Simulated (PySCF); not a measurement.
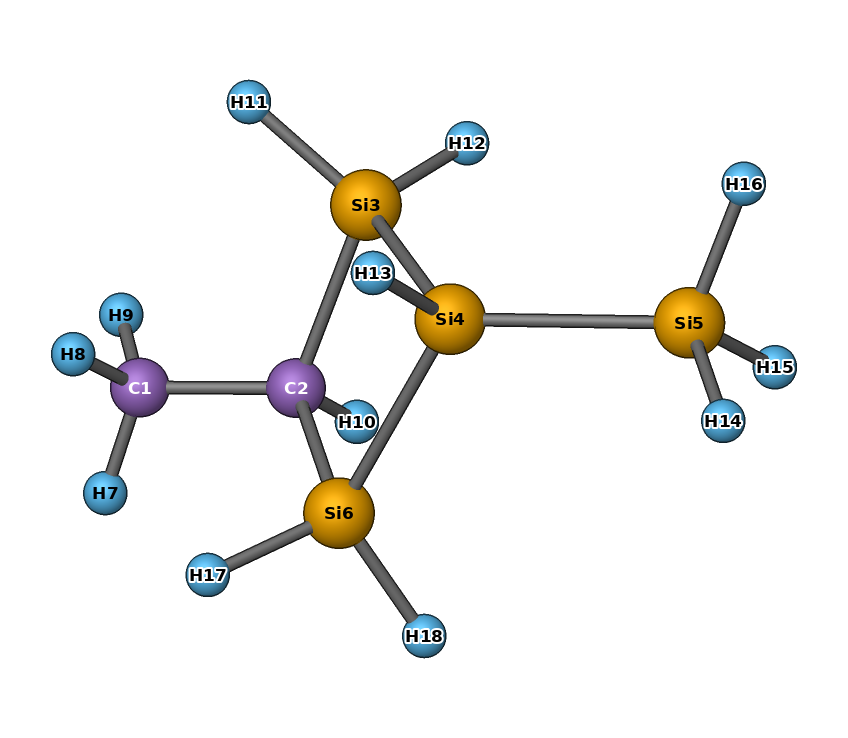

The questions are on IAO charges. Computed geometry: GFN2-xTB optimisation. No frequency run is at hand to confirm it as a minimum. Properties computed with PBE0/pcSseg-1, gas phase (PySCF 2.14.0).

> Which atom carries the highest charge (most positive or least negative)?

Si3, Si6 (0.46 e).

> And the lowest?

C2 (−0.62 e).

Give the IAO charges atom by atom.

| atom | value (e) |
| --- | --- |
| C1 | −0.40 |
| C2 | −0.62 |
| Si3 | 0.46 |
| Si4 | −0.03 |
| Si5 | 0.32 |
| Si6 | 0.46 |
| H7 | 0.14 |
| H8 | 0.13 |
| H9 | 0.14 |
| H10 | 0.15 |
| H11 | −0.10 |
| H12 | −0.10 |
| H13 | −0.07 |
| H14 | −0.10 |
| H15 | −0.10 |
| H16 | −0.10 |
| H17 | −0.10 |
| H18 | −0.10 |

The geometry is semi-empirical. Around Si such bond lengths and angles can be off by a tenth of an ångström or more and by several degrees, and values that hang on the shape move with them.

The PBE0/pcSseg-1 NMR shielding run behind this (18 atoms in its input) needed 72 s on one thread of Intel Xeon at 2.7 GHz, with a peak memory of 0.85 GiB. The host was shared, so the time is rough.
